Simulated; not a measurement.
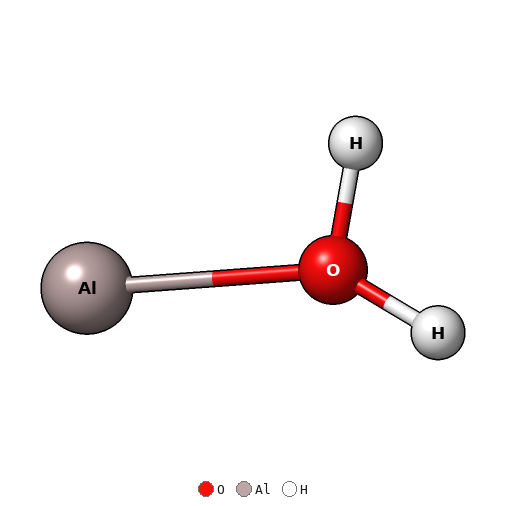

Charge −1, singlet. The computed structure is the end point of a PBE0-D4/def2-TZVPD optimisation. No frequency run is at hand to confirm it as a minimum. Properties computed with RHF-CCSD(T), frozen core/def2-TZVPPD.

**Give the T1 diagnostic at this level.**

0.072.

Timing: the CCSD(T)/def2-TZVPPD run behind this (4 atoms in its input) took 21 s of wall time on 2 threads of Arm Neoverse V1. The host was shared, so the time is rough. The program was a development build.
